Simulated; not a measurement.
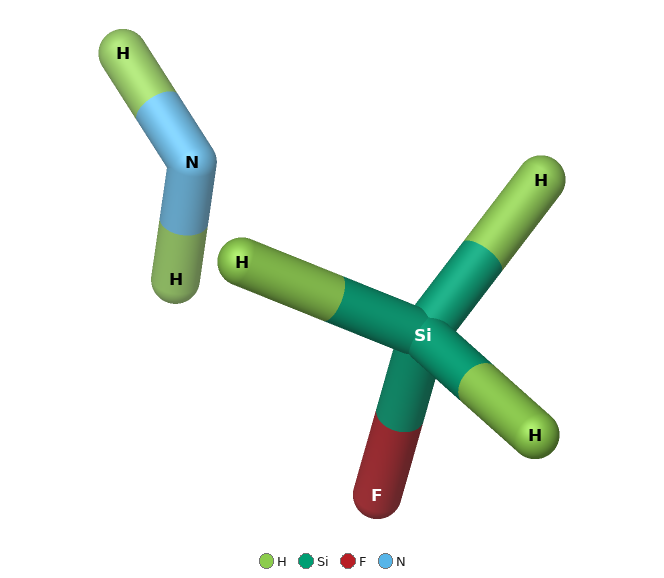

Starting geometry of the run.

Input file:

```yaml
crystal:
  periodic: [false, false, false]
  atoms:
    - {symbol: H, position_ang: [-0.588089, 0.277956, 1.559262]}
    - {symbol: Si, position_ang: [-0.875099, 0.892324, 0.245228]}
    - {symbol: F, position_ang: [-1.335577, -0.235771, -0.800600]}
    - {symbol: N, position_ang: [1.352098, -1.119898, -0.188022]}
    - {symbol: H, position_ang: [0.282027, 1.639541, -0.292592]}
    - {symbol: H, position_ang: [-2.035424, 1.812929, 0.376946]}
    - {symbol: H, position_ang: [2.287467, -1.512113, -0.037770]}
    - {symbol: H, position_ang: [0.912599, -1.755068, -0.862450]}
basis:
  gaussian: {orbitals: def2-SVP}
magnetization: {spin_polarized: true, initial_magnetization: 1}
hamiltonian: {xc: pbe, dispersion: d4}
neb:
  images: 5
  climbing: immediate
  max_iterations: 40
  initial_path: idpp
  final_atoms:
    - {symbol: H, position_ang: [1.723884, -0.617299, 0.609320]}
    - {symbol: Si, position_ang: [-0.799456, 1.264138, 0.039633]}
    - {symbol: F, position_ang: [-0.589442, 0.727812, -1.461222]}
    - {symbol: N, position_ang: [1.305664, -1.424995, 0.165797]}
    - {symbol: H, position_ang: [-1.447266, 2.602598, -0.061107]}
    - {symbol: H, position_ang: [-1.678572, 0.296341, 0.753727]}
    - {symbol: H, position_ang: [0.497150, -1.699253, 0.708676]}
    - {symbol: H, position_ang: [0.988037, -1.149439, -0.754825]}
```

Command:

```sh
dft run in.yaml --threads 4 --pin off --events-out ev --progress --plain --max-ram 9574MiB
```

What the program printed (its end):

```
mean field -12150.12063028 eV, -446.5086975151 hartree, gradient 2.6e-6 eV, S^2 0.753761; 0 other end points of the search recorded, 0 dependent functions left out
the calculation of the forces begins
reference -12150.12066221 eV, -446.5086986885 hartree; 18, 17 occupied and 53, 54 virtual orbitals, 806 factors
these checks for a lower state are left out or cut short: stability, starts, cluster_reference, orbital_swaps, neighbouring_geometries, increment
806 factors; their error is unknown
mean field -12150.52983715 eV, -446.5237355903 hartree, gradient 7.7e-6 eV, S^2 0.753049; 0 other end points of the search recorded, 0 dependent functions left out
the calculation of the forces begins
reference -12150.52986996 eV, -446.5237367959 hartree; 18, 17 occupied and 53, 54 virtual orbitals, 806 factors
these checks for a lower state are left out or cut short: stability, starts, cluster_reference, orbital_swaps, neighbouring_geometries, increment
806 factors; their error is unknown
mean field -12150.80028434 eV, -446.5336743413 hartree, gradient 2.6e-6 eV, S^2 0.752082; 0 other end points of the search recorded, 0 dependent functions left out
the calculation of the forces begins
reference -12150.80031737 eV, -446.5336755550 hartree; 18, 17 occupied and 53, 54 virtual orbitals, 806 factors
these checks for a lower state are left out or cut short: stability, starts, cluster_reference, orbital_swaps, neighbouring_geometries, increment
806 factors; their error is unknown
mean field -12150.28435695 eV, -446.5147143595 hartree, gradient 9.1e-7 eV, S^2 0.754253; 0 other end points of the search recorded, 0 dependent functions left out
the calculation of the forces begins
reference -12150.28438946 eV, -446.5147155540 hartree; 18, 17 occupied and 53, 54 virtual orbitals, 806 factors
NEB iter  20: max|band force component| = 4.362e-2 eV/Å  barrier→ = 0.0507 eV  barrier← = 0.9087 eV  CI = image 3  CI's point: of a kind that is not told: the force calls were inconclusive, a negative curvature could not be distinguished from the path's own, the only one lies far off the path, or fixed occupations may fill a level only in part  Δτ_max = 0.0000 Å  (1861 SCF iters)
WARN: NEB end point (image 0): the path dips 0.076449 eV below it before the top, so the barrier from the dip is that much higher. The path crosses a lower well, or the end point is a saddle point, which neb.relax_end_points tests for
Total energy: -12150.21290515 eV, -446.5120885541 hartree
Atom 0 at     0.583364     0.365425     0.575184 Å, force    -0.011254     0.015831    -0.011635 eV/Å
Atom 1 at    -0.401049     1.067591    -0.349750 Å, force     0.011380    -0.031375    -0.008311 eV/Å
Atom 2 at    -0.767975    -0.018417    -1.530967 Å, force     0.001570     0.017577     0.015157 eV/Å
Atom 3 at     1.054357    -1.549187     0.825994 Å, force    -0.000781    -0.005211     0.001492 eV/Å
Atom 4 at     0.204843     2.284782    -0.987045 Å, force     0.000139     0.002324     0.002180 eV/Å
Atom 5 at    -1.665822     1.426341     0.376747 Å, force    -0.001184    -0.001938     0.000241 eV/Å
Atom 6 at     0.142492    -1.811635     1.266436 Å, force    -0.000288     0.001799     0.002534 eV/Å
Atom 7 at     0.849792    -1.764999    -0.176596 Å, force     0.000418     0.000993    -0.001657 eV/Å
Dipole moment:    -0.229043     0.093533     0.047423 e Å
```

Self-consistency was reached.

Time and hardware: the calculation behind this (8 atoms in its input) took 59 s on 4 threads of Intel Xeon 6975P-C. The host was shared with other jobs. The program was a development build.
